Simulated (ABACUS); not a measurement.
Band-structure run of CsLiCr$_{2}$Te$_{2}$S$_{3}$ (part 1 of 2)

CsLiCr$_{2}$Te$_{2}$S$_{3}$ (9 atoms in the cell), computed with Kohn-Sham DFT of a periodic cell, PBE, SPMS ONCV 1.0 PBE, spin-polarised (ABACUS 3.10.1).

The structure was built on a prototype by a generator; it need not be a known phase. It belongs to a series of runs on one base structure; here: bands on the converged density.

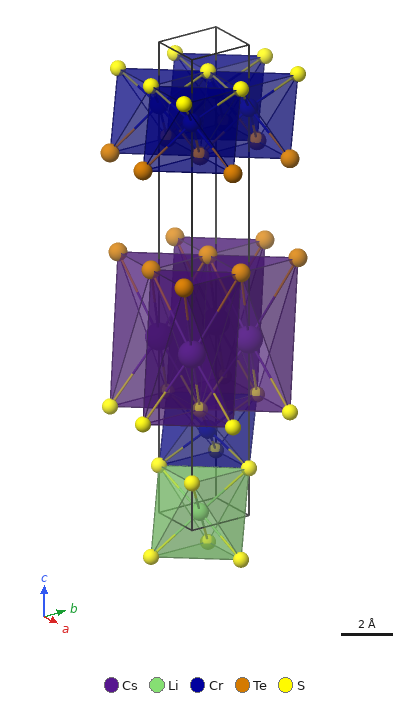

Figure 1. The input geometry (polyhedral view of the cell of the calculation, seen slightly off an axis; polyhedra are completed across the faces of the cell). An atom can appear more than once, as a periodic image.

### Input
```
INPUT_PARAMETERS
suffix              CsLiCr2Te2S3
calculation         nscf
basis_type          lcao
pseudo_dir          ./
orbital_dir         ./
symmetry            -1
dft_functional      pbe
ecutwfc             100.0
pseudo_rcut         7
nspin               2
nbands              63
ks_solver           genelpa
smearing_method     fd
smearing_sigma      0.00367493
scf_thr             1e-07
scf_nmax            100
mixing_type         broyden
mixing_beta         0.4
init_chg            file
out_band            1
```

### File STRU
```
ATOMIC_SPECIES
Cs 132.9055 55_Cs_9_2.2_2.5_pbe_n_v1.0.upf
Li 6.9400 03_Li_3_1.6_1.6_pbe_v1.0.upf
Cr 51.9961 24_Cr_14_1.7_2.1_pbe_n_v1.0.upf
Te 127.6000 52_Te_16_2.3_2.3_pbe_n_v1.0.upf
S 32.0600 16_S_6_1.8_1.9_pbe_n_v1.0.upf

NUMERICAL_ORBITAL
Cs_confined-atom_10au_3s2p2d.orb
Li_confined-atom_8au_3s1p.orb
Cr_confined-atom_7au_3s2p2d1f.orb
Te_confined-atom_8au_2s2p2d.orb
S_confined-atom_7au_2s2p1d.orb

LATTICE_CONSTANT
1.8897261246

LATTICE_VECTORS
3.6035800000 0.0000000000 0.0000000000
-1.8017900000 3.1207900000 0.0000000000
0.0000000000 0.0000000000 19.0665100000

ATOMIC_POSITIONS
Direct

Cs
0.0
1
0.0000000000 0.0000000000 0.3739900000 1 1 1 mag 0

Li
0.0
1
0.6666700000 0.3333300000 0.0160700000 1 1 1 mag 0

Cr
0.0
2
0.0000000000 0.0000000000 0.8663700000 1 1 1 mag 3
0.3333300000 0.6666700000 0.1683300000 1 1 1 mag 3

Te
0.0
2
0.3333300000 0.6666700000 0.5389100000 1 1 1 mag 0
0.6666700000 0.3333300000 0.7727600000 1 1 1 mag 0

S
0.0
3
0.0000000000 0.0000000000 0.1003000000 1 1 1 mag 0
0.3333300000 0.6666700000 0.9292000000 1 1 1 mag 0
0.6666700000 0.3333300000 0.2340800000 1 1 1 mag 0
```

### File KPT
```
K_POINTS
12
Line
0.00000000 0.00000000 0.00000000 6 // G
0.50000000 0.00000000 0.00000000 6 // M
0.33333333 0.33333333 0.00000000 6 // K
0.00000000 0.00000000 0.00000000 6 // G
0.00000000 0.00000000 0.50000000 6 // A
0.50000000 0.00000000 0.50000000 6 // L
0.33333333 0.33333333 0.50000000 6 // H
0.00000000 0.00000000 0.50000000 1 // A
0.50000000 0.00000000 0.50000000 6 // L
0.50000000 0.00000000 0.00000000 1 // M
0.33333333 0.33333333 0.00000000 6 // K
0.33333333 0.33333333 0.50000000 1 // H
```

Run on 4 threads of AMD EPYC (Zen 3), 192 GiB of memory available, shared host.

Command:
```bash
OMP_NUM_THREADS=1 mpirun -np 4 abacus > log
```

### The program's output
```
ABACUS v3.10.1

               Atomic-orbital Based Ab-initio Computation at UStc

 ------------------------------------------------------------------------------------

 READING GENERAL INFORMATION
                           global_out_dir = OUT.CsLiCr2Te2S3/
                           global_in_card = INPUT
                               pseudo_dir = ./
                              orbital_dir = ./
                                    DSIZE = 4
                                    GSIZE = 1

 READING UNITCELL INFORMATION
                                    ntype = 5
                  lattice constant (Bohr) = 1.88973
              lattice constant (Angstrom) = 1

 READING ATOM TYPE 1
                               atom label = Cs
                      L=0, number of zeta = 3
                      L=1, number of zeta = 2
                      L=2, number of zeta = 2
             number of atom for this type = 1
               magnetization of element 1 = 0

 READING ATOM TYPE 2
                               atom label = Li
                      L=0, number of zeta = 3
                      L=1, number of zeta = 1
             number of atom for this type = 1
               magnetization of element 2 = 0

 READING ATOM TYPE 3
                               atom label = Cr
                      L=0, number of zeta = 3
                      L=1, number of zeta = 2
                      L=2, number of zeta = 2
                      L=3, number of zeta = 1
             number of atom for this type = 2
               magnetization of element 3 = 3

 READING ATOM TYPE 4
                               atom label = Te
                      L=0, number of zeta = 2
                      L=1, number of zeta = 2
                      L=2, number of zeta = 2
             number of atom for this type = 2
               magnetization of element 4 = 0

 READING ATOM TYPE 5
                               atom label = S
                      L=0, number of zeta = 2
                      L=1, number of zeta = 2
                      L=2, number of zeta = 1
             number of atom for this type = 3
               magnetization of element 5 = 0

                        TOTAL ATOM NUMBER = 9
DIRECT COORDINATES
    atom                   x                   y                   z     mag                  vx                  vy                  vz
taud_Cs1            0.0000000000        0.0000000000        0.3739900000  0.0000        0.0000000000        0.0000000000        0.0000000000
taud_Li1            0.6666700000        0.3333300000        0.0160700000  0.0000        0.0000000000        0.0000000000        0.0000000000
taud_Cr1            0.0000000000        0.0000000000        0.8663700000  3.0000        0.0000000000        0.0000000000        0.0000000000
taud_Cr2            0.3333300000        0.6666700000        0.1683300000  3.0000        0.0000000000        0.0000000000        0.0000000000
taud_Te1            0.3333300000        0.6666700000        0.5389100000  0.0000        0.0000000000        0.0000000000        0.0000000000
taud_Te2            0.6666700000        0.3333300000        0.7727600000  0.0000        0.0000000000        0.0000000000        0.0000000000
taud_S1            0.0000000000        0.0000000000        0.1003000000  0.0000        0.0000000000        0.0000000000        0.0000000000
taud_S2            0.3333300000        0.6666700000        0.9292000000  0.0000        0.0000000000        0.0000000000        0.0000000000
taud_S3            0.6666700000        0.3333300000        0.2340800000  0.0000        0.0000000000        0.0000000000        0.0000000000

                          Volume (Bohr^3) = 1446.99
                             Volume (A^3) = 214.422

 Lattice vectors: (Cartesian coordinate: in unit of a_0)
             +3.60358                  +0                  +0
             -1.80179            +3.12079                  +0
                   +0                  +0            +19.0665
 Reciprocal vectors: (Cartesian coordinate: in unit of 2 pi/a_0)
            +0.277502           +0.160216                  -0
                   -0           +0.320432                  -0
                   +0                  -0           +0.052448
 The esolver type has been set to : ksdft_lcao

                PAO radial cut off (Bohr) = 7

 Read in pseudopotential file is 55_Cs_9_2.2_2.5_pbe_n_v1.0.upf
                     pseudopotential type = NC
          exchange-correlation functional = PBE
                 nonlocal core correction = 1
                        valence electrons = 9
                                     lmax = 3
                           number of zeta = 3
                     number of projectors = 8
                           L of projector = 0
                           L of projector = 0
                           L of projector = 1
                           L of projector = 1
                           L of projector = 2
                           L of projector = 2
                           L of projector = 3
                           L of projector = 3
                PAO radial cut off (Bohr) = 7

 Read in pseudopotential file is 03_Li_3_1.6_1.6_pbe_v1.0.upf
                     pseudopotential type = NC
          exchange-correlation functional = PBE
                 nonlocal core correction = 0
                        valence electrons = 3
                                     lmax = 1
                           number of zeta = 2
                     number of projectors = 4
                           L of projector = 0
                           L of projector = 0
                           L of projector = 1
                           L of projector = 1
                PAO radial cut off (Bohr) = 7

 Read in pseudopotential file is 24_Cr_14_1.7_2.1_pbe_n_v1.0.upf
                     pseudopotential type = NC
          exchange-correlation functional = PBE
                 nonlocal core correction = 1
                        valence electrons = 14
                                     lmax = 2
                           number of zeta = 4
                     number of projectors = 6
                           L of projector = 0
                           L of projector = 0
                           L of projector = 1
                           L of projector = 1
                           L of projector = 2
                           L of projector = 2
                PAO radial cut off (Bohr) = 7

 Read in pseudopotential file is 52_Te_16_2.3_2.3_pbe_n_v1.0.upf
                     pseudopotential type = NC
          exchange-correlation functional = PBE
                 nonlocal core correction = 1
                        valence electrons = 16
                                     lmax = 2
                           number of zeta = 3
                     number of projectors = 6
                           L of projector = 0
                           L of projector = 0
                           L of projector = 1
                           L of projector = 1
                           L of projector = 2
                           L of projector = 2
                PAO radial cut off (Bohr) = 7

 Read in pseudopotential file is 16_S_6_1.8_1.9_pbe_n_v1.0.upf
                     pseudopotential type = NC
          exchange-correlation functional = PBE
                 nonlocal core correction = 1
                        valence electrons = 6
                                     lmax = 2
                           number of zeta = 2
                     number of projectors = 6
                           L of projector = 0
                           L of projector = 0
                           L of projector = 1
                           L of projector = 1
                           L of projector = 2
                           L of projector = 2
     initial pseudo atomic orbital number = 57
 The readin total magnetization is 6

 SETUP THE ELECTRONS NUMBER
            electron number of element Cs = 9
      total electron number of element Cs = 9
            electron number of element Li = 3
      total electron number of element Li = 3
            electron number of element Cr = 14
      total electron number of element Cr = 28
            electron number of element Te = 16
      total electron number of element Te = 32
             electron number of element S = 6
       total electron number of element S = 18
            AUTOSET number of electrons:  = 90
                           occupied bands = 45
                                   NLOCAL = 152
                                   NBANDS = 63
                                   NBANDS = 63
                                   NLOCAL = 152

%%%%%%%%%%%%%%%%%%%%%%%%%%%%%%%%%%%%%%%%%%%%%%%%%%%%%%%%%%%%%%%%%%%%%%%%%%%%%%%%%%%%%%%%%%%%%%%%%%%%%%%%%%
 Warning: the number of valence electrons in pseudopotential > 1 for Cs: [Xe] 6s1
 Warning: the number of valence electrons in pseudopotential > 1 for Li: [He] 2s1
 Warning: the number of valence electrons in pseudopotential > 6 for Cr: [Ar] 3d5 4s1
 Warning: the number of valence electrons in pseudopotential > 6 for Te: [Kr] 4d10 5s2 5p4
 Pseudopotentials with additional electrons can yield (more) accurate outcomes, but may be less efficient.
 If you're confident that your chosen pseudopotential is appropriate, you can safely ignore this warning.
%%%%%%%%%%%%%%%%%%%%%%%%%%%%%%%%%%%%%%%%%%%%%%%%%%%%%%%%%%%%%%%%%%%%%%%%%%%%%%%%%%%%%%%%%%%%%%%%%%%%%%%%%%

 SETUP THE PLANE WAVE BASIS
 energy cutoff for charge/potential (unit:Ry) = 400
            fft grid for charge/potential = [ 45, 45, 240 ]
                        fft grid division = [ 5, 5, 4 ]
        big fft grid for charge/potential = [ 9, 9, 60 ]
                                     nbxx = 1215
                                     nrxx = 121500

 SETUP PLANE WAVES FOR CHARGE/POTENTIAL
                    number of plane waves = 195757
                         number of sticks = 1285

 PARALLEL PW FOR CHARGE/POTENTIAL
     PROC   COLUMNS(POT)             PW
        1            321          48937
        2            321          48941
        3            322          48944
        4            321          48935
 --------------- sum -------------------
        4           1285         195757
                            number of |g| = 18372
                                  max |g| = 36.18
                                  min |g| = 0

----------- Double Check Mixing Parameters Begin ------------
mixing_type: broyden
mixing_beta: 0.4
mixing_gg0: 1
mixing_gg0_min: 0.1
mixing_beta_mag: 1.6
mixing_gg0_mag: 0
mixing_ndim: 8
----------- Double Check Mixing Parameters End ------------

 SETUP K-POINTS
                                    nspin = 2
                                   nkstot = 57
K-POINTS DIRECT COORDINATES
 KPOINTS    DIRECT_X    DIRECT_Y    DIRECT_Z  WEIGHT
       1  0.00000000  0.00000000  0.00000000  1.0000
       2  0.08333333  0.00000000  0.00000000  1.0000
       3  0.16666667  0.00000000  0.00000000  1.0000
       4  0.25000000  0.00000000  0.00000000  1.0000
       5  0.33333333  0.00000000  0.00000000  1.0000
       6  0.41666667  0.00000000  0.00000000  1.0000
       7  0.50000000  0.00000000  0.00000000  1.0000
       8  0.47222222  0.05555555  0.00000000  1.0000
       9  0.44444444  0.11111111  0.00000000  1.0000
      10  0.41666666  0.16666666  0.00000000  1.0000
      11  0.38888889  0.22222222  0.00000000  1.0000
      12  0.36111111  0.27777778  0.00000000  1.0000
      13  0.33333333  0.33333333  0.00000000  1.0000
      14  0.27777778  0.27777778  0.00000000  1.0000
      15  0.22222222  0.22222222  0.00000000  1.0000
      16  0.16666666  0.16666666  0.00000000  1.0000
      17  0.11111111  0.11111111  0.00000000  1.0000
      18  0.05555555  0.05555555  0.00000000  1.0000
      19  0.00000000  0.00000000  0.00000000  1.0000
      20  0.00000000  0.00000000  0.08333333  1.0000
      21  0.00000000  0.00000000  0.16666667  1.0000
      22  0.00000000  0.00000000  0.25000000  1.0000
      23  0.00000000  0.00000000  0.33333333  1.0000
      24  0.00000000  0.00000000  0.41666667  1.0000
      25  0.00000000  0.00000000  0.50000000  1.0000
      26  0.08333333  0.00000000  0.50000000  1.0000
      27  0.16666667  0.00000000  0.50000000  1.0000
      28  0.25000000  0.00000000  0.50000000  1.0000
      29  0.33333333  0.00000000  0.50000000  1.0000
      30  0.41666667  0.00000000  0.50000000  1.0000
[... 27 further k points ...]

           k-point number in this process = 57
       minimum distributed K point number = 57
                             nks(nspin=2) = 114
                          nkstot(nspin=2) = 114

[... K-POINTS CARTESIAN COORDINATES: 114 rows ...]

[... K-POINTS DIRECT COORDINATES: 114 rows ...]

 SETUP PLANE WAVES FOR WAVE FUNCTIONS
     energy cutoff for wavefunc (unit:Ry) = 100
              fft grid for wave functions = [ 45, 45, 240 ]
                    number of plane waves = 29293
                         number of sticks = 361

 PARALLEL PW FOR WAVE FUNCTIONS
     PROC   COLUMNS(POT)             PW
        1             90           7324
        2             90           7322
        3             91           7333
        4             90           7314
 --------------- sum -------------------
        4            361          29293

 SET NONLOCAL PSEUDOPOTENTIAL PROJECTORS
 SET NONLOCAL PSEUDOPOTENTIAL PROJECTORS
 SET NONLOCAL PSEUDOPOTENTIAL PROJECTORS
 SET NONLOCAL PSEUDOPOTENTIAL PROJECTORS
 SET NONLOCAL PSEUDOPOTENTIAL PROJECTORS
 max number of nonlocal projetors among all species is 8

 -------------------------------------------
 NONSELF-CONSISTENT
 -------------------------------------------

 SETUP SEARCHING RADIUS FOR PROGRAM TO SEARCH ADJACENT ATOMS
                  longest orb rcut (Bohr) = 10
   longest nonlocal projector rcut (Bohr) = 2.54
                     search radius (Bohr) = 25.1
              searching radius is (Bohr)) = 25.1
         searching radius unit is (Bohr)) = 1.89
                         PeriodicBoundary = 1
                        Radius(unit:lat0) = 13.3
                                   glayer = [ 6, 6, 2 ]
                             glayer_minus = [ 5, 5, 1 ]

Find the coordinate range of the input atom(unit:lat0).
                                  min_tau = [ -27, -15.6, -18.8 ]
                                  max_tau = [ 28.8, 17.7, 36.8 ]
                                BoxNumber = [ 11, 11, 3 ]

 SETUP EXTENDED REAL SPACE GRID FOR GRID INTEGRATION
                          real space grid = [ 45, 45, 240 ]
                 big cell numbers in grid = [ 9, 9, 60 ]
             meshcell numbers in big cell = [ 5, 5, 4 ]
                        extended fft grid = [ 16, 16, 17 ]
                dimension of extened grid = [ 42, 42, 95 ]
                            UnitCellTotal = 75
              Atom number in sub-FFT-grid = 7
    Local orbitals number in sub-FFT-grid = 116
                                ParaV.nnr = 84170
                                 init_chg = file
 try to read charge from file
 Read in the charge density: OUT.CsLiCr2Te2S3//CsLiCr2Te2S3-CHARGE-DENSITY.restart

 LCAO ALGORITHM --------------- ION=   1  ELEC=   1--------------------------------
[... levels at 114 k points of this process ...]

          total magnetism (Bohr mag/cell) = 2.77131
       absolute magnetism (Bohr mag/cell) = 3.49968
                        nelec for spin up = 46.3857
                      nelec for spin down = 43.6143

 Density error is 0.00000000000
----------------------------------------------------------
     Energy           Rydberg                 eV
```

Cost: the ABACUS run behind this (9 atoms in its input, one SCF iteration) took 14 s of wall time on 4 MPI ranks of AMD EPYC 7R43 (Zen 3). The machine was shared, so the time is rough.
